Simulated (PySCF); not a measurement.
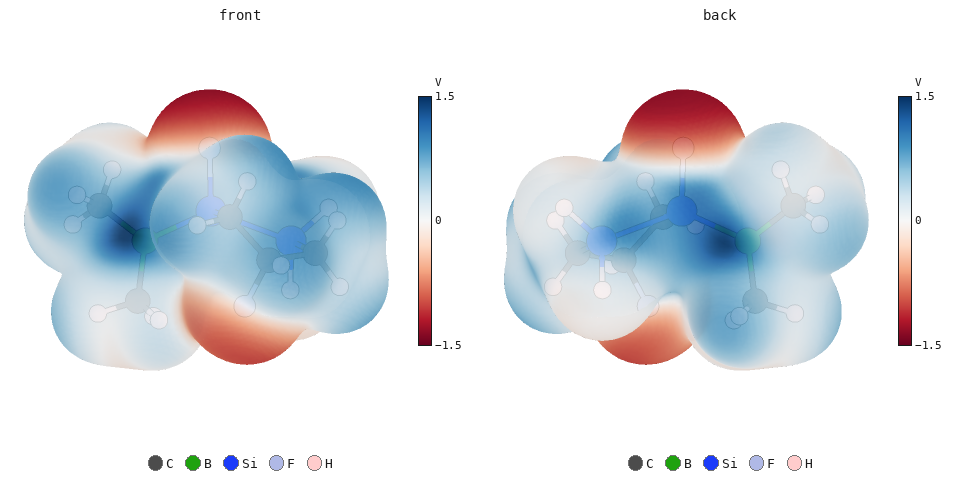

*C₅H₁₃BF₂Si₂. The electrostatic potential painted on the density surface at 0.002 e/bohr³, seen from the front and from behind; red is negative and blue positive.*

Geometry: GFN2-xTB.

The calculation used PBE0/pcSseg-1, SCF density, gas phase, non-relativistic (PySCF).

```csv
atom,x (Å),y (Å),z (Å)
C,-2.0727,-0.4024,1.4439
B,-1.8832,0.0316,-0.0553
C,-3.1450,0.4045,-0.9177
Si,-0.0957,0.0450,-0.8467
F,-0.1970,0.4277,-2.4520
C,1.1315,1.3845,-0.1807
C,2.0944,0.7149,0.7866
F,1.3582,0.2738,1.8884
C,2.7985,-0.4869,0.1737
Si,1.4832,-1.6527,-0.5983
H,-1.2465,-0.1171,2.0915
H,-2.9997,-0.0572,1.8975
H,-2.1044,-1.4937,1.4733
H,-3.0224,0.2066,-1.9806
H,-3.3024,1.4822,-0.8323
H,-4.0699,-0.0631,-0.5838
H,1.7055,1.8161,-0.9998
H,0.6311,2.2058,0.3328
H,2.8149,1.4342,1.2025
H,3.4894,-0.1201,-0.5845
H,3.3953,-0.9770,0.9423
H,1.1376,-2.6968,0.3757
H,2.0947,-2.3329,-1.7478
```

Describe the electrostatic potential map.

Answer. The most negative region (about −1.3 V, or −30 kcal/mol for a unit charge) lies over F5, the most positive (about +1.4 V, or +32 kcal/mol for a unit charge) over B2.

How polar is the molecule by this calculation?

Answer. Its dipole moment is 0.88 D.

Time and hardware: the PBE0/pcSseg-1 NMR shielding run behind this (23 atoms in its input) took 84 s of wall time on one thread of Arm Neoverse V1, with a peak memory of 1.1 GiB. The host was shared with other jobs, which can slow a run.
